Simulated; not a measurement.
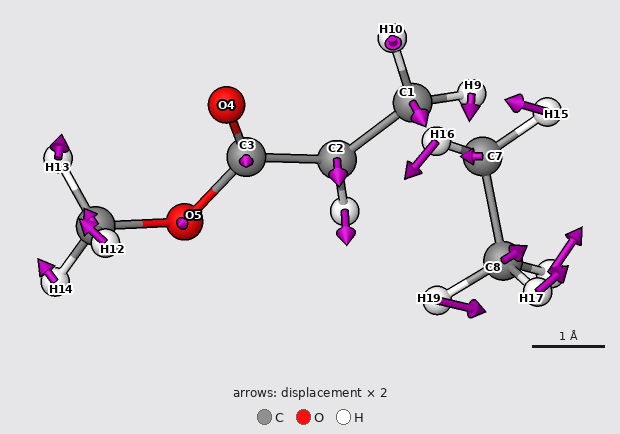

This is a relaxation of C6H11O2 (multiplicity 2) (started from a transition state, displaced along its imaginary mode). The starting structure is drawn; purple arrows show the displacements, magnified 2 times. The two geometries are superimposed by the best rigid fit.

The picture is a ball-and-stick view, seen at a tilt.

Level of theory: UKS PBE0-D4/def2-TZVP. Settings: force threshold 0.005 eV/Å; at most 200 steps.

Q: Describe the change and its energy.

A: The energy falls by 19.6 kcal/mol in 10 accepted moves (11 points after the start). Largest force component: 3.6 eV/Å at the start, 0.003 eV/Å at the end. The line search rejected the trial step at point 2 of the run, counted from 0. The largest moves after the best rigid fit, 0.42 Å, are those of H atoms. Largest moves by element: H 0.42 Å, C 0.26 Å, O 0.09 Å. Among the contacts that change: C–C 1.888 → 1.539 Å, C–C 1.400 → 1.477 Å, C–H 1.108 → 1.094 Å, C–C 1.506 → 1.518 Å. New bonds form: C–C (1.89 → 1.54 Å). Bond angles that change, for instance: C–C–H 116.5° → 109.7°, H–C–H 115.0° → 108.3°, C–C–H 115.3° → 108.7°.

Timing: the PBE0-D4/def2-TZVP run behind this (19 atoms in its input) needed 30 s (wall time) on one NVIDIA H100 GPU, with 4 threads (processor not recorded). The GPU was shared, so the time is rough. The program was a development build.
